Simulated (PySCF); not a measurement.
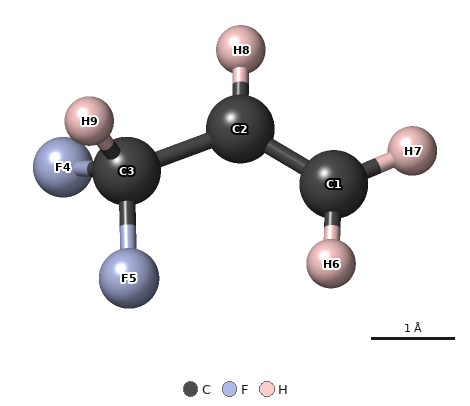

**Figure 1.** The starting structure (ball-and-stick view, seen at a tilt; atoms are numbered from 1 in the order of the input). Bond lengths as drawn: C–C 1.35 to 1.51 Å, C–F 1.33 to 1.36 Å and C–H 1.06 to 1.11 Å.

Geometry relaxation of C3H4F2

C3H4F2, computed with PBE0-D3(BJ)/def2-SVP geometry optimisation, gas phase (PySCF 2.14.0).

It belongs to a series of runs on one base structure; here: H on C replaced by CHF2.

What the program printed:
```
step   0  E = -315.81325254  max force = 0.035545
step   1  E = -315.81540197  max force = 0.010296
step   2  E = -315.81568134  max force = 0.004555
step   3  E = -315.81578045  max force = 0.006449
step   4  E = -315.81592532  max force = 0.001121
step   5  E = -315.81596274  max force = 0.000849
step   6  E = -315.81599460  max force = 0.000402
step   7  E = -315.81604108  max force = 0.001299
step   8  E = -315.81605244  max force = 0.001197
step   9  E = -315.81605698  max force = 0.000404
optimisation converged
```

Trajectory as extended XYZ (Å, eV, eV/Å), 10 frames, from step=0 to step=9:
```
9
Properties=species:S:1:pos:R:3:forces:R:3 step=0 energy=-8593.71632
C     1.3943    0.1416    0.2325   -1.8278   0.9414   0.7875
C     0.0844    0.3614    0.4516    0.8309  -0.8188  -0.8758
C    -1.0256   -0.3171   -0.3207    1.2185  -0.3333   0.1097
F    -1.8592    0.5998   -0.7954   -0.8186   0.6746  -0.1693
F    -0.5449   -1.0024   -1.3962    0.0126  -0.0132   0.4798
H     1.7091   -0.5053   -0.5400    0.4568  -0.9853  -1.0116
H     2.1398    0.6713    0.8019    0.4085   0.2200   0.3190
H    -0.2595    1.0529    1.2028   -0.1857   0.3790   0.5043
H    -1.5807   -1.0195    0.3298   -0.0952  -0.0644  -0.1435
9
Properties=species:S:1:pos:R:3:forces:R:3 step=1 energy=-8593.77481
C     1.3581    0.3452   -0.1072    0.5295  -0.2796  -0.1480
C     0.1444    0.3595    0.4230   -0.4001   0.2316   0.1891
C    -1.0058   -0.4508   -0.0738   -0.3504   0.0649   0.0963
F    -1.9735    0.3959   -0.5312    0.1497  -0.2110   0.0219
F    -0.6527   -1.2735   -1.0784    0.0619   0.0361  -0.1395
H     1.6129   -0.3186   -0.9482   -0.1093   0.1534   0.2140
H     2.1612    0.9610    0.3121   -0.0880   0.0187  -0.1209
H    -0.1155    1.0381    1.2485    0.0927  -0.1420  -0.0616
H    -1.4709   -1.0748    0.7186    0.1140   0.1278  -0.0513
9
Properties=species:S:1:pos:R:3:forces:R:3 step=2 energy=-8593.78242
C     1.3476    0.3295   -0.0936    0.0465   0.0106   0.0850
C     0.1333    0.3816    0.4477    0.0763   0.0025  -0.1818
C    -0.9954   -0.4430   -0.0774   -0.2342   0.1246   0.0943
F    -1.9754    0.3774   -0.5439    0.0662  -0.0804   0.0463
F    -0.6002   -1.2334   -1.0947   -0.0109  -0.0429  -0.0256
H     1.5501   -0.3621   -0.9165    0.0372   0.0667   0.0142
H     2.1650    0.9614    0.2620   -0.0032  -0.0269   0.0290
H    -0.1187    1.0525    1.2762    0.0208  -0.0092  -0.0356
H    -1.4482   -1.0820    0.7033    0.0013  -0.0450  -0.0257
9
Properties=species:S:1:pos:R:3:forces:R:3 step=3 energy=-8593.78511
C     1.3714    0.3296   -0.0853   -0.3316  -0.0490   0.0164
C     0.1370    0.3710    0.4172    0.1322   0.0645  -0.0054
C    -1.0151   -0.4440   -0.0803    0.1057   0.0838  -0.1339
F    -1.9989    0.3767   -0.5291    0.0439   0.0097   0.0691
F    -0.6488   -1.2400   -1.1059    0.0255  -0.0565   0.0001
H     1.6103   -0.3470   -0.9056    0.0476  -0.0620  -0.1015
H     2.1660    0.9749    0.2930    0.0166  -0.0125   0.0758
H    -0.1119    1.0370    1.2471   -0.0323   0.0942   0.0461
H    -1.4519   -1.0762    0.7123   -0.0075  -0.0723   0.0334
9
Properties=species:S:1:pos:R:3:forces:R:3 step=4 energy=-8593.78905
C     1.3606    0.3258   -0.0895    0.0307   0.0286   0.0577
C     0.1325    0.3824    0.4183   -0.0109  -0.0550  -0.0410
C    -1.0103   -0.4415   -0.0823   -0.0148   0.0575  -0.0184
F    -1.9988    0.3742   -0.5282    0.0027  -0.0175   0.0068
F    -0.6364   -1.2391   -1.1044    0.0068   0.0098  -0.0113
H     1.6081   -0.3437   -0.9165   -0.0465  -0.0386  -0.0017
H     2.1619    0.9508    0.3103    0.0179   0.0223  -0.0001
H    -0.1156    1.0539    1.2465    0.0008   0.0128   0.0000
H    -1.4439   -1.0808    0.7090    0.0132  -0.0199   0.0081
9
Properties=species:S:1:pos:R:3:forces:R:3 step=5 energy=-8593.79007
C     1.3602    0.3260   -0.0824    0.0437  -0.0420  -0.0089
C     0.1308    0.3876    0.4191   -0.0286   0.0185   0.0324
C    -1.0071   -0.4389   -0.0868   -0.0307   0.0134   0.0233
F    -2.0015    0.3720   -0.5268    0.0046  -0.0148   0.0006
F    -0.6273   -1.2284   -1.1133   -0.0033   0.0139  -0.0209
H     1.5901   -0.3577   -0.9038    0.0282   0.0127   0.0075
H     2.1684    0.9475    0.3112   -0.0135  -0.0031  -0.0101
H    -0.1207    1.0616    1.2450   -0.0113   0.0027  -0.0166
H    -1.4348   -1.0877    0.7009    0.0110  -0.0014  -0.0073
9
Properties=species:S:1:pos:R:3:forces:R:3 step=6 energy=-8593.79094
C     1.3622    0.3203   -0.0746    0.0043  -0.0145   0.0054
C     0.1284    0.3904    0.4169    0.0054   0.0088   0.0062
C    -1.0083   -0.4361   -0.0916   -0.0003  -0.0207   0.0143
F    -2.0086    0.3712   -0.5219   -0.0047   0.0104   0.0070
F    -0.6278   -1.2148   -1.1266   -0.0043   0.0065  -0.0082
H     1.5995   -0.3701   -0.8882    0.0126   0.0137  -0.0005
H     2.1669    0.9465    0.3179   -0.0023  -0.0125   0.0067
H    -0.1263    1.0684    1.2383   -0.0110   0.0143  -0.0202
H    -1.4279   -1.0938    0.6931    0.0004  -0.0062  -0.0107
9
Properties=species:S:1:pos:R:3:forces:R:3 step=7 energy=-8593.79220
C     1.3683    0.3061   -0.0488   -0.0551   0.0154   0.0091
C     0.1216    0.3985    0.4079    0.0469  -0.0044  -0.0033
C    -1.0105   -0.4298   -0.1078    0.0668  -0.0632  -0.0189
F    -2.0263    0.3705   -0.5078   -0.0411   0.0508   0.0026
F    -0.6294   -1.1780   -1.1664   -0.0084   0.0029   0.0219
H     1.6228   -0.3970   -0.8459   -0.0001   0.0014  -0.0039
H     2.1671    0.9327    0.3541    0.0075  -0.0107   0.0166
H    -0.1460    1.0920    1.2119   -0.0071   0.0151  -0.0095
H    -1.4095   -1.1130    0.6660   -0.0094  -0.0072  -0.0145
9
Properties=species:S:1:pos:R:3:forces:R:3 step=8 energy=-8593.79251
C     1.3712    0.2978   -0.0305   -0.0205   0.0107   0.0016
C     0.1180    0.4022    0.4039    0.0134  -0.0020  -0.0015
C    -1.0104   -0.4259   -0.1206    0.0524  -0.0615  -0.0086
F    -2.0343    0.3741   -0.5007   -0.0288   0.0389  -0.0065
F    -0.6294   -1.1547   -1.1926   -0.0057   0.0124   0.0186
H     1.6361   -0.4131   -0.8174   -0.0059   0.0041  -0.0008
H     2.1672    0.9216    0.3826    0.0055  -0.0073   0.0100
H    -0.1596    1.1057    1.1958   -0.0017   0.0027  -0.0041
H    -1.4006   -1.1258    0.6428   -0.0088   0.0020  -0.0086
9
Properties=species:S:1:pos:R:3:forces:R:3 step=9 energy=-8593.79264
C     1.3721    0.2949   -0.0220   -0.0019   0.0037  -0.0009
C     0.1168    0.4015    0.4047    0.0009  -0.0011   0.0022
C    -1.0097   -0.4248   -0.1268    0.0208  -0.0175  -0.0086
F    -2.0331    0.3794   -0.5029   -0.0118   0.0134  -0.0059
F    -0.6270   -1.1463   -1.2023   -0.0023   0.0043   0.0050
H     1.6396   -0.4157   -0.8084   -0.0027   0.0007   0.0029
H     2.1677    0.9149    0.3975    0.0003  -0.0015   0.0031
H    -0.1657    1.1075    1.1926    0.0016  -0.0053   0.0054
H    -1.4025   -1.1295    0.6308   -0.0049   0.0034  -0.0031
```

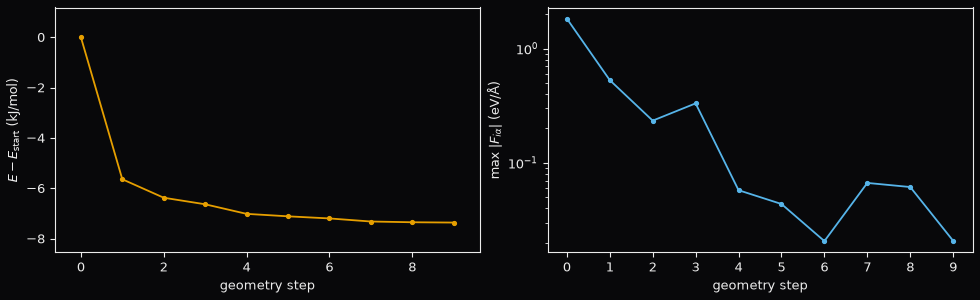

**Figure 2.** Progress of the relaxation, step by step (steps are counted from 0).

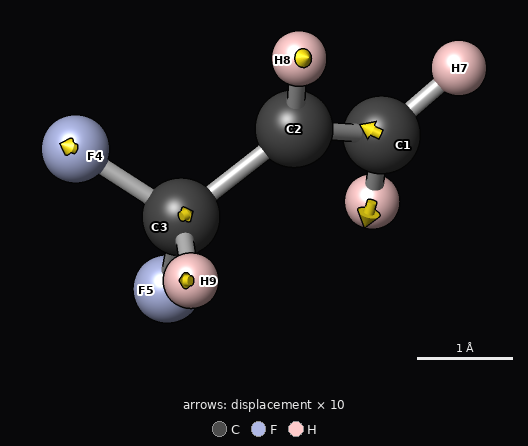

**Figure 3.** The starting structure with the displacements as yellow arrows, magnified 10 times (ball-and-stick view, seen at a tilt). The two geometries are laid on each other by the best rigid fit. Over 9 geometry steps the energy falls by 7.36 kJ/mol. The largest force component goes from 1.8 to 0.021 eV/Å. F5 moves most after the best rigid fit: 0.041 Å. By element the largest moves are F 0.041 Å, H 0.034 Å, C 0.027 Å. Distances before and after: C1–H6 1.056 → 1.093 Å, C3–F4 1.327 → 1.355 Å, C2–C3 1.513 → 1.495 Å, C2–H8 1.077 → 1.095 Å. Among the angles that change: F4–C3–H9 109.5° → 107.5°. (Atoms are counted from 1 in the order of the input.)

This output came from the following input.

Input:
```
{"job": {"xc": "PBE0", "basis": "def2-SVP", "d3": "d3bj", "grid": 1, "shake": 0.01, "kind": "geom"}, "charge": 0, "multiplicity": 1}
C      1.394300     0.141590     0.232520
C      0.084450     0.361410     0.451590
C     -1.025570    -0.317150    -0.320670
F     -1.859230     0.599850    -0.795390
F     -0.544860    -1.002360    -1.396230
H      1.709080    -0.505260    -0.540020
H      2.139840     0.671340     0.801870
H     -0.259530     1.052890     1.202760
H     -1.580670    -1.019470     0.329830
```

The first line tells a small driver script what to run in PySCF; the rest is the geometry in Å.

Launched with:
```bash
OMP_NUM_THREADS=1 python <driver script> task.json out
```

Summary:

```json
{"quantity": "outcome", "value": "converged"}
{"quantity": "total energy", "value": "−315.816057 hartree"}
{"quantity": "dipole moment", "value": "1.99 D"}
{"quantity": "point group", "value": "C1"}
{"quantity": "hardware", "value": "1 CPU thread, shared host"}
{"quantity": "wall time", "value": "24 s"}
{"quantity": "peak memory", "value": "0.38 GiB"}
```

Hardware: one thread of Arm Neoverse V1. The machine was shared with other jobs.
